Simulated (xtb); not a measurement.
**Geometry relaxation, with input and output: AlSiH$_{3}$O (part 3 of 3)**

Continued. System: AlSiH$_{3}$O. Method: GFN1-xTB (xtb 6.7.1).  The settings are looser than a standard set-up, so the numbers are not reference values.

Geometry of the input (Å):
```
O  -0.9806  -0.6087  -0.1756
Al 0.7017  -1.2699  0.1968
Si -0.1115  1.0349  -0.1016
H  1.5904  -2.4012  0.5562
H  -0.2145  1.6368  -1.4017
H  -0.8722  1.7677  0.9013
```

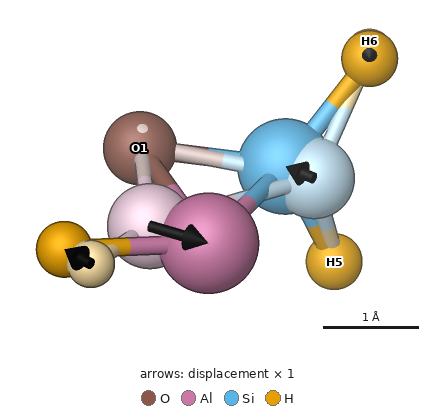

**Figure 1.** Start (faint) and end (solid) with the displacements as black arrows, at true length (ball-and-stick view, seen at a tilt). The two geometries are laid on each other by the best rigid fit. Over 8 geometry steps the energy falls by 1.525 eV. The atom that moves furthest after the best rigid fit is Al2 (0.70 Å). Largest moves by element: Al 0.70 Å, H 0.40 Å, Si 0.36 Å, O 0.06 Å. Among the contacts that change: O1–Al2 1.846 → 2.320 Å, O1–Si3 1.861 → 1.549 Å, Al2–H4 1.483 → 1.703 Å, Al2–Si3 2.462 → 2.408 Å. Among the angles that change: O1–Al2–H4 150.3° → 96.9°, Si3–Al2–H4 160.3° → 135.1°, O1–Si3–Al2 48.1° → 67.8°. (Atoms are counted from 1 in the order of the input.)

**Key numbers**

```tsv
quantity	value
outcome	converged
electrons treated	16
total energy	−9.535108 hartree
dispersion energy	−0.001492 hartree
basis functions	30
HOMO	−10.63 eV
LUMO	−7.12 eV
dipole moment	5.83 D
hardware	1 thread of Intel Xeon @ 2.50GHz (Skylake/Cascade Lake), 189 GiB of memory available, shared host
peak memory	0.07 GiB
```

Settings noted for this run: method = gfn1-xtb; task = optimise; opt_level = crude; x = {}; partner = base. These settings are looser than, or depart from, a standard set-up, so the numbers are not reference values for this system.

Run time: the xtb run behind this (6 atoms in its input) needed 0.17 s of wall time on one thread of Intel Xeon at 2.5 GHz (Skylake/Cascade Lake). Launch command: `xtb struc.xyz --gfn 1 --opt crude > run.log 2> xtb.err`. The machine was shared, so the time is rough.
